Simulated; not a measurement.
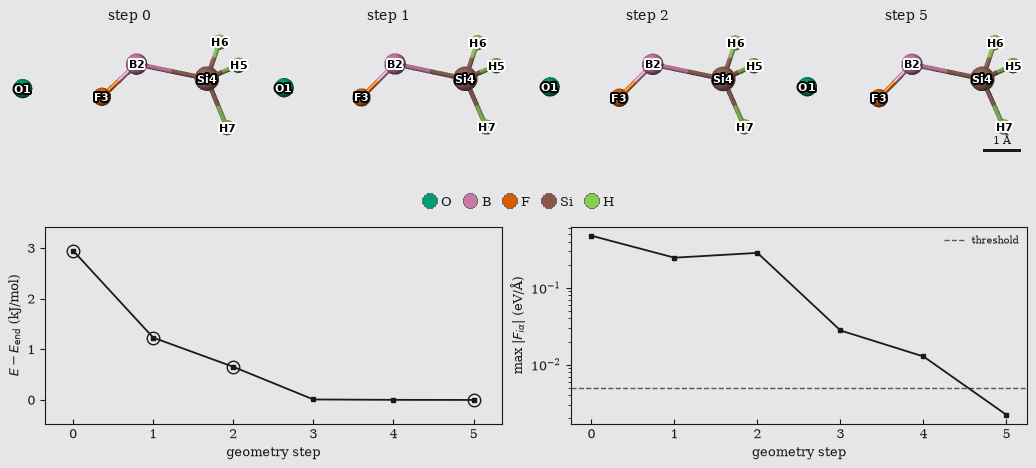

Frames of a relaxation of BSiH3OF (charge −1), marked on the history of the run. Style: ball-and-stick. Shown at a tilt.

Theory: RKS PBE0-D4/def2-TZVPD. (force threshold 0.005 eV/Å; at most 200 steps)

Q: Describe the path.

A: Over 5 geometry steps the energy falls by 2.95 kJ/mol. Largest force component: 0.48 eV/Å at the start, 0.0022 eV/Å at the end. The largest move after the best rigid fit is that of O1, 0.22 Å. By element the largest moves are O 0.22 Å, H 0.07 Å, B 0.04 Å, Si 0.04 Å, F 0.04 Å. Among the contacts that change: Si4–H5 1.511 → 1.496 Å, Si4–H7 1.536 → 1.521 Å, B2–F3 1.306 → 1.298 Å. Among the angles between lasting bonds that change: F3–B2–Si4 122.8° → 120.4°. The run took 32 s on 2 threads of Arm Neoverse V2, with other jobs on the host. From step 0 to 1: O1 moves most (0.07 Å), energy −1.72 kJ/mol. From step 1 to 2: O1 moves most (0.20 Å), energy −0.58 kJ/mol. From step 2 to 5: O1 moves most (0.05 Å), energy −0.65 kJ/mol.

```tsv
step	E − E(0), kJ/mol	largest force component, eV/Å
0	0.00	0.4786
1	-1.72	0.2476
2	-2.30	0.2859
3	-2.94	0.0279
4	-2.95	0.0128
5	-2.95	0.0022
```

Limits of the set-up: the start holds two separate molecules, 2.2 Å apart at their closest, whose relative position is a soft coordinate.
